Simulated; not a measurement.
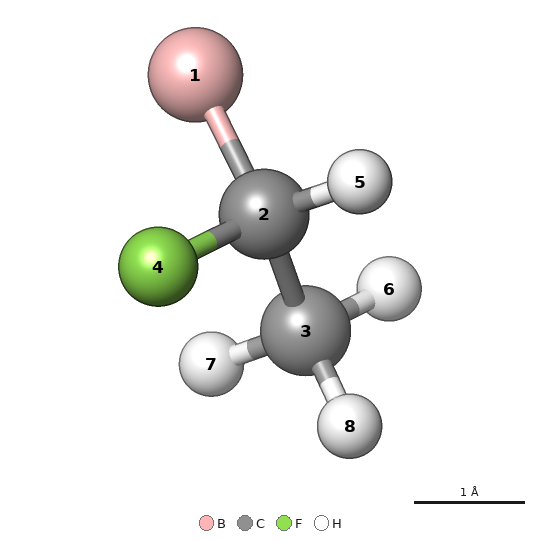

Numbered structure. The geometry was computed by an optimisation with PBE0-D4/def2-TZVP. No frequency run is at hand to confirm it as a minimum.

**How are the neighbours of atom 2 arranged?**

C2 has 4 neighbours (B1 at 1.58, C3 at 1.51, F4 at 1.40, H5 at 1.10 Å); the arrangement is tetrahedral.

**Describe the coordination of atom 3.**

C3 has 4 neighbours (C2 at 1.51, H6 at 1.09, H7 at 1.09, H8 at 1.09 Å); the arrangement is tetrahedral.

Run time: the PBE0-D4/def2-TZVP run behind this (8 atoms in its input) needed 21 s of wall time on 2 threads of Arm Neoverse V1. The host was shared, and the program was a development build.
